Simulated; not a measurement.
# TaMnN2: from a guess to a relaxed structure, part 4 of 4

Where does this trial cell of TaMnN2 go when cell and atoms are let free?

DFT PBE, scalar-relativistic, plane waves, PAW. The steps go on from the part before.

### 6 Relaxing again on a mesh for the new cell

The input, input.yaml:

```yaml
crystal:
  lattice:
    - [3.5607644607, 0.0, 0.0]
    - [-1.7803822303, 3.0837124799, 0.0]
    - [0.0, 0.0, 5.3870123292]
  atoms:
    - { symbol: Ta, position: [0.0, 0.0, 0.4166791864] }
    - { symbol: Mn, position: [0.0, 0.0, 0.8966997628], spin: 4.44 }
    - { symbol: "N", position: [0.3333333333, 0.6666666667, 0.5416551554] }
    - { symbol: "N", position: [0.6666666667, 0.3333333333, 0.5416551554] }
basis:
  ecutwfc: 420
kpoints:
  mp_grid: { grid: [18, 18, 10] }
hamiltonian:
  xc: pbe
scf:
  occupations: { method: gaussian, width: 0.1 }
output:
  forces: true
  stress: true
  eigenvalues: true
  populations: true
  write_density: true
  write_potential: true
  elf: true
  volumetric_format: npy
magnetization:
  spin_polarized: true
relax:
  adjacent_minimum: "off"
  f_tol: 0.01
  max_steps: 80
  cell: { stress_tol: 0.05 }
```

Started as:

```sh
> dft run input.yaml --threads 1 --pin off --max-ram 2560MiB --backend cpu --events-out ev --progress --plain --runs-dir out
```

What it wrote:

```text
Warning: RAYON_NUM_THREADS=1 ignored (pool sized by the plan → 1); use --threads N
Engine: dft, x86_64-unknown-linux-gnu
Pseudopotentials: kind: paw
Pseudopotential: Ta, paw, valence charge 13, recommended cutoff 420 eV (normal), Ta.paw
Pseudopotential: Mn, paw, valence charge 15, recommended cutoff 420 eV (normal), Mn.paw
Pseudopotential: N, paw, valence charge 5, recommended cutoff 420 eV (normal), N.paw
Functional definition: PBE
  parameter kappa = 0.804
  parameter beta = 0.06672455060314922
  exchange = pbe_x(kappa = kappa, mu = beta*pi^2/3)
  correlation = pbe_c(beta = beta)
Crystal: 4 atoms, lattice volume = 59.151 Å³
Basis set: ecut = 420 eV, 1141 PW (Γ), exchange–correlation on 48×48×80 points (8 copies of the dense FFT grid, shifted against one another)
Bands: 26, of which v1, the nominal top of the filled ones, is band 19 counted from 1 (18 counted from 0)
Symmetry: 12 space group operations
Space group: P6mm (ITA 183), of the structure as read, at distance tolerance 3.9e-5 Å
Magnetic group: BNS 183.185 (UNI 1415), of the structure as read, at distance tolerance 3.9e-5 Å
k-points: 222 of 3240 (time reversal used)
Non-local potential: Ta, projectors of the file, l = 0: 3, l = 1: 2, l = 2: 2, l = 3: 1
Non-local potential: Mn, projectors of the file, l = 0: 3, l = 1: 2, l = 2: 3, l = 3: 1
Non-local potential: N, projectors of the file, l = 0: 2, l = 1: 2, l = 2: 1
PAW form: soft (Blöchl's): semilocal exchange-correlation on the pseudo side does not see the compensation charge
PAW one-centre angular grid: Ta, 590 points (default); XC on 64 Gauss nodes
PAW one-centre angular grid: Mn, 590 points (default); XC on 64 Gauss nodes
PAW one-centre angular grid: N, 110 points (default); XC on 64 Gauss nodes
Initial density: superposition of atomic densities (chi_scale 0.1, normalization cell, long waves kept (reshape's long-wave potential 0.15 eV rms))
Starting moments: Σ|m| = 4.44 μB on 1 of 4 sites
Initial wavefunctions: pseudopotential atomic-orbital guess
Functional: x = pbe(κ = 0.804, μ = 0.2195149727645171), c = pbe(β = 0.06672455060314922)
SCF iter   1: F=—  HF=-14594.956929 eV  |F-HF|=—  |Δ(HF+E_count)|=         —  Δρ=5.59e-2 (↑5.59e-2 ↓5.54e-2)  dr2=9.55e0  dr2_m=6.53e-2  M=4.021 μB ∫|m|=4.257 μB  β_m=0.30  ethr=3.10e-3  ⟨swp⟩=4.9  Hψ=41268  notcnv=0
Mixer restart at iter 1: flushing history
preconditioner: auto → Kerker (q_TF=auto, 2.534 Å⁻¹)  [metal: Δε(μ)=0.005 eV  Ē_g=7.439 eV  σ=0.100 eV  W_gap=0.03  n_scr=22 (ndim 8)  ℏωp=22.6 eV  f_vac=0.000  D(μ)=2.43/eV (n_scr^D=22)]
spin=Collinear: Kerker preconditioning applied to the charge; magnetization (m = ρ↑ − ρ↓) channel mixes plain (no charge-response kernel on spin).
SCF iter   2: F=—  HF=-14594.867808 eV  |F-HF|=—  |Δ(HF+E_count)|=   8.91e-2  Δρ=2.53e-2 (↑2.32e-2 ↓2.53e-2)  dr2=2.19e0  dr2_m=3.10e-2  M=4.041 μB ∫|m|=4.399 μB  β_m=0.39  ethr=3.10e-3  ⟨swp⟩=2.5  Hψ=25718  notcnv=0  defer=613
SCF iter   3: F=—  HF=-14594.859666 eV  |F-HF|=—  |Δ(HF+E_count)|=   8.14e-3  Δρ=1.23e-2 (↑1.11e-2 ↓1.23e-2)  dr2=4.59e-1  dr2_m=9.80e-3  M=4.120 μB ∫|m|=4.466 μB  β_m=0.61  ethr=3.10e-3  ⟨swp⟩=2.1  Hψ=18548  notcnv=0  defer=497
SCF iter   4: F=—  HF=-14594.761623 eV  |F-HF|=—  |Δ(HF+E_count)|=   9.80e-2  Δρ=5.60e-3 (↑5.40e-3 ↓5.60e-3)  dr2=5.56e-2  dr2_m=3.41e-4  M=4.197 μB ∫|m|=4.532 μB  β_m=0.80  ethr=1.21e-3  ⟨swp⟩=2.1  Hψ=18377  notcnv=0  defer=493
SCF iter   5: F=—  HF=-14594.789287 eV  |F-HF|=—  |Δ(HF+E_count)|=         —  Δρ=2.54e-3 (↑2.30e-3 ↓2.54e-3)  dr2=2.68e-3  dr2_m=2.70e-3  M=4.235 μB ∫|m|=4.575 μB  β_m=0.80  ethr=1.46e-4  ⟨swp⟩=2.1  Hψ=18698  notcnv=0  defer=461
Mixer restart at iter 5: flushing history
SCF iter   6: F=—  HF=-14594.789406 eV  |F-HF|=—  |Δ(HF+E_count)|=   1.20e-4  Δρ=9.38e-4 (↑7.58e-4 ↓9.38e-4)  dr2=1.13e-3  dr2_m=2.23e-4  M=4.235 μB ∫|m|=4.584 μB  β_m=0.90  ethr=7.05e-6  ⟨swp⟩=2.1  Hψ=16701  notcnv=0  defer=460
SCF iter   7: F=—  HF=-14594.789694 eV  |F-HF|=—  |Δ(HF+E_count)|=   2.88e-4  Δρ=8.20e-4 (↑8.20e-4 ↓6.59e-4)  dr2=1.33e-3  dr2_m=5.46e-5  M=4.246 μB ∫|m|=4.588 μB  β_m=0.73  ethr=2.98e-6  ⟨swp⟩=2.0  Hψ=16327  notcnv=0  defer=460
SCF iter   8: F=—  HF=-14594.789499 eV  |F-HF|=—  |Δ(HF+E_count)|=   1.95e-4  Δρ=1.95e-4 (↑1.39e-4 ↓1.95e-4)  dr2=7.18e-5  dr2_m=3.67e-6  M=4.239 μB ∫|m|=4.588 μB  β_m=0.87  ethr=2.98e-6  ⟨swp⟩=2.0  Hψ=15557  notcnv=0  defer=460
SCF iter   9: F=—  HF=-14594.789517 eV  |F-HF|=—  |Δ(HF+E_count)|=   1.78e-5  Δρ=1.79e-4 (↑1.79e-4 ↓7.06e-5)  dr2=2.69e-5  dr2_m=2.58e-6  M=4.239 μB ∫|m|=4.589 μB  β_m=0.76  ethr=1.89e-7  ⟨swp⟩=2.0  Hψ=19060  notcnv=0  defer=460
SCF iter  10: F=—  HF=-14594.789512 eV  |F-HF|=—  |Δ(HF+E_count)|=   5.38e-6  Δρ=3.60e-5 (↑3.60e-5 ↓2.37e-5)  dr2=4.71e-6  dr2_m=8.53e-8  M=4.238 μB ∫|m|=4.588 μB  β_m=0.79  ethr=7.08e-8  ⟨swp⟩=2.0  Hψ=19055  notcnv=0  defer=460
SCF iter  11: F=—  HF=-14594.789512 eV  |F-HF|=—  |Δ(HF+E_count)|=   4.58e-8  Δρ=1.12e-5 (↑1.05e-5 ↓1.12e-5)  dr2=3.36e-7  dr2_m=6.35e-9  M=4.238 μB ∫|m|=4.589 μB  β_m=0.89  ethr=1.24e-8  ⟨swp⟩=2.1  Hψ=13791  notcnv=0  defer=460
SCF iter  12: F=—  HF=-14594.789512 eV  |F-HF|=—  |Δ(HF+E_count)|=   6.14e-8  Δρ=3.86e-6 (↑3.86e-6 ↓3.56e-6)  dr2=7.33e-8  dr2_m=1.06e-9  M=4.238 μB ∫|m|=4.589 μB  β_m=0.95  ethr=8.84e-10  ⟨swp⟩=2.0  Hψ=14612  notcnv=0  defer=460
SCF iter  13: F=-14594.789512 eV  HF=-14594.789512 eV  |F-HF|=5.30e-8  |Δ(HF+E_count)|=   2.45e-9  Δρ=5.83e-6 (↑3.53e-6 ↓5.83e-6)  dr2=6.05e-8  dr2_m=2.16e-9  M=4.238 μB ∫|m|=4.589 μB  ethr=1.93e-10  ⟨swp⟩=10.2  Hψ=71872  notcnv=0
SCF 1 converged in 13 iterations: F = -14594.789512 eV  dr2 = 6.05e-8
relax step   1: F+E_penalty+E_count = -14594.78951170 eV  Δ(F+E_penalty+E_count) = +0.000e0 eV  max|allowed force component| = 3.270e-2 eV/Å  Δτ_max = 0.0000 Å  P = -0.004 GPa  Ω = 59.151 Å³  (13 SCF iters, dr2 threshold 1.00e-7 eV, accepted)
[... 17 lines left out ...]
relax step   2: F+E_penalty+E_count = -14594.78965403 eV  Δ(F+E_penalty+E_count) = -1.423e-4 eV  max|allowed force component| = 5.837e-3 eV/Å  Δτ_max = 0.0020 Å  P = -0.023 GPa  Ω = 59.109 Å³  energy of the carried Pulay correction = +8.583e-5 eV  (10 SCF iters, dr2 threshold 6.68e-8 eV, accepted)
[... 13 lines left out ...]
relax step   3: F+E_penalty+E_count = -14594.78957743 eV  Δ(F+E_penalty+E_count) = +7.660e-5 eV  max|allowed force component| = 5.839e-3 eV/Å  Δτ_max = 0.0000 Å  P = -0.025 GPa  Ω = 59.109 Å³  stress off target by 4.70e-2 GPa  SCF on the basis re-selected at this cell (its energy is not comparable with the rows above)  (8 SCF iters)
basis re-selected at this cell: Δ(F+E_penalty+E_count) = +7.660e-5 eV, ΔP = -0.002 GPa vs the last step (what re-selecting the basis moved, of the pressure what is left beyond the Pulay correction that the steps carried, after the strain that the cell walked since its last selection, with what the two solves' SCF thresholds leave and, on support functions, any second-order correction that the steps lacked; it is no measure of the basis error at this ecutwfc). This SCF's stress stands 4.70e-2 GPa from its target on what of the cell is left free (relax.cell.stress_tol is 5.00e-2 GPa) and its largest allowed force component is 5.84e-3 eV/Å (relax.f_tol is 1.00e-2 eV/Å): within both
SCF converged after 8 iterations
Magnetization: 4.2344 μB (21.1172 up, 16.8828 down)
Absolute magnetization: 4.5898 μB (∫|ρ↑−ρ↓|, with the PAW one-centre terms)
Spin contamination: 0.2968 ħ² per cell (⟨S²⟩ above its minimum at these occupations)
Per-site moments (μB) at R_I (Å): [(-0.0283865127576586, 0.8924100936215168), (4.038737319908324, 1.0676619718073308), (-0.045423076492303836, 0.8477308499000301), (-0.04542307649230373, 0.8477308499000301)]
Free energy (F): -14594.789577 eV
Harris-Foulkes:  -14594.789577 eV  (|F-HF|=3.64e-12)
Internal energy: -14594.776932 eV  (E = F + TS)
E sigma→0 (E₀):  -14594.783254 eV
Entropy (-TS):   -0.012646 eV (-3.161 meV/atom)
Fermi energy:    11.042230 eV
--- Per-component energies (eV) ---
  E_band       = -480.815913
  E_kinetic    = 918.515500
  E_local      = -3722.779237  (includes V_loc(G=0)·N_el)
  E_nonlocal   = 361.252185
  E_hartree    = 1458.004342
  E_xc         = -446.441772
  E_vxc        = -494.425833  (∫ρ·V_xc dr)
  E_paw        = -9956.820961  (= ΣΔE_a)
  E_vpaw       = -459.387695  (= ΣTr[D̂ρ^β])
  E_aug_tail   = 0.000358  (compensation charges beyond the density's cutoff)
  E_ewald      = -3206.507345
  E_smearing   = -0.012646  (= −TS)
  E_closure    = -0.000000  (closes the sum)
  Σ components = -14594.789577   (vs F -14594.789577, Δ=0.00e0)
--- Forces (eV/Å), atoms counted from 1 ---
  atom   1  Ta     0.00000000    -0.00000000    -0.00269300
  atom   2  Mn     0.00000000     0.00000000    -0.00583816
  atom   3  N     -0.00000000     0.00000000     0.00426682
  atom   4  N      0.00000000    -0.00000000     0.00426682
  max |Σ_I F_I| component: 2.48e-6 eV/Å
--- Stress (GPa, compression-positive) ---
       -0.047002       0.000000       0.000000
        0.000000      -0.047002      -0.000000
        0.000000      -0.000000       0.020008
  P = ⅓ Tr σ = -0.0247 GPa (-0.247 kbar)
--- Band table (eV; the first three rows and the last of 444) ---
  k-point 0 ↑: bands = ["-70.3318", "-56.7925", "-39.1744", "-39.1744", "-38.9103", "-23.3935", "-23.2912", "-23.2912", "-6.1732", "0.8609", "4.3026", "4.3026", "4.7458", "7.3174", "7.9351", "8.0692", "8.0692", "8.4292", "8.4292", "10.4196", "10.4196", "11.3662", "15.8614", "15.8614", "15.9119", "16.7116"]
[... 3 lines left out ...]
--- Relaxed structure (2 steps of the walk, 2 accepted, 1 SCFs on fresh bases) ---
  F+E_penalty+E_count = -14594.78957743 eV   max|allowed force component| = 5.839e-3 eV/Å   (the final SCF, on the basis selected at the relaxed cell)
  cell:  # Å, volume = 59.1089 Å³
    - [3.5595464319282377, -2.885760725933863e-11, 0.0]
    - [-1.7797732159391275, 3.0826576360145386, 0.0]
    - [-2.218973816017896e-35, 4.437947632035792e-35, 5.386828012576101]
  atoms:
    - { symbol: Ta, position: [-2.6022880388039203e-36, -5.2045760776809206e-36, 0.41630997168293515] }
    - { symbol: Mn, position: [1.7211126810296782e-34, -8.847779331855043e-35, 0.896791516808019] }
    - { symbol: N, position: [0.33333333333333326, 0.6666666666666666, 0.5417938857545228] }
    - { symbol: N, position: [0.6666666666666666, 0.3333333333333332, 0.5417938857545228] }
--- Löwdin populations: 4 sites ---
  site symbol       q [e]    m [muB]
     0     Ta     12.3465    -0.0362
     1     Mn     14.3086     4.4102
     2      N      5.5407    -0.0609
     3      N      5.5407    -0.0609
  spilling = 0.006936 (of n_electrons = 38.000000)
```

Run time: 4.5 min. Hardware: 1 thread of Intel Xeon at 2.70GHz, shared host; peak memory 0.89 GiB.

Step by step:

| step | E - E(step 1) (eV/cell) | largest force component (eV/Å) | pressure (GPa) | volume (Å³) |
| --- | --- | --- | --- | --- |
| 1 | 0.0000 | 0.0327 | 0.00 | 59.15 |
| 2 | -0.0001 | 0.0058 | -0.02 | 59.11 |
| 3 | -0.0001 | 0.0058 | -0.02 | 59.11 |

Step 1 is the start. Step 3 repeats the geometry before it on a plane-wave basis chosen anew for that cell, so its energy need not be comparable with the rows above.

|  | before | after | change |
| --- | --- | --- | --- |
| a (Å) | 3.561 | 3.560 | 0.0 % |
| b (Å) | 3.561 | 3.560 | 0.0 % |
| c (Å) | 5.387 | 5.387 | 0.0 % |
| volume (Å³/atom) | 14.79 | 14.78 | -0.1 % |
| shortest distance (Å) | 2.056 | 2.055 | 0.0 % |
| space group (0.01 Å) | P6mm | P6mm | same |

The run keeps the 12 symmetry operations of the start, so it could not have lowered the symmetry.

By site:

| atom | moment in the atom's sphere (μB) | Löwdin electrons |
| --- | --- | --- |
| Ta1 | -0.03 | 12.35 |
| Mn2 | 4.04 | 14.31 |
| N3 | -0.05 | 5.54 |
| N4 | -0.05 | 5.54 |

The Löwdin counts miss 0.26 of the 38 electrons, which the atomic orbitals do not span, so they are no charges.

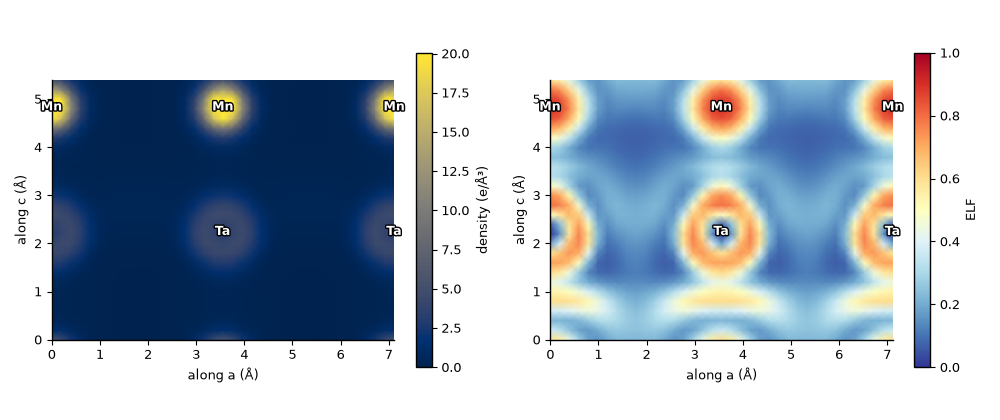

Density (left) and ELF (right) in a lattice plane of the grid's cell (edges 3.56 and 5.39 Å, at 1.000 of the third edge), which holds Ta and Mn. Only atoms in the plane are labelled; the density scale stops at 20.05 e/Å³. Both are smooth fields of the valence electrons: close to the nuclei they are not physical.

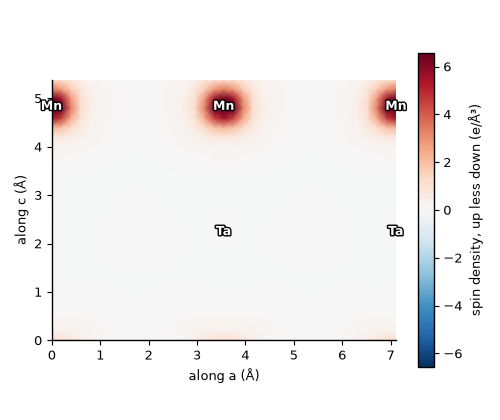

Spin density in a lattice plane of the grid's cell (edges 3.56 and 5.39 Å, at 1.000 of the third edge), which holds Ta and Mn.

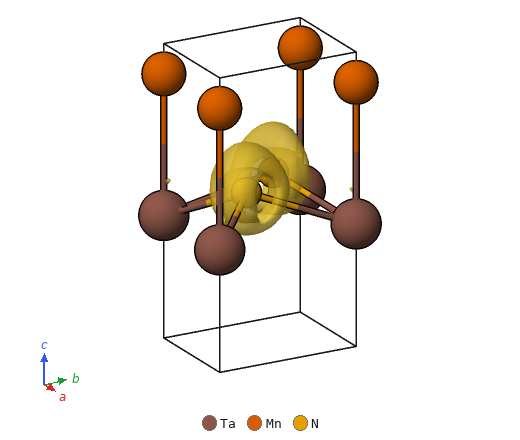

Surface of ELF = 0.79, drawn in one cell.

Maxima of ELF outside the ion cores: 0.86 beside N, off the lines to its neighbours, 0.7 Å from N; 0.85 on the N–Ta line, 0.7 Å from N; 0.60 on the Mn–Ta line, 1.4 Å from Mn.

### 7 Outcome

The summary covers parts 1 to 4. Changes of volume or cell count from the first structure of part 1.

| quantity | value |
| --- | --- |
| symmetry at the end (tolerance 0.05 Å) | space group P6mm (No. 183) |
| conventional cell | a = 3.560 Å, b = 3.560 Å, c = 5.387 Å, α = 90.00°, β = 90.00°, γ = 120.00° |
| volume | 14.78 Å³/atom |
| energy over the elements (uncorrected; H, N, O, F and Cl as molecules) | +1.09 eV/atom |
| gap on the mesh | none (metal) |
| total moment | 4.23 μB/cell |

**Reading.** The space group P6mm (No. 183) is kept, and the volume per atom grows by 3.5 % from the first guess. The formation energy is positive, so the separate elements lie lower. No finished test with a distortion of lower symmetry is shown, so the end may be a saddle point. Spin-orbit coupling is left out for Ta. Other magnetic orders were not searched.
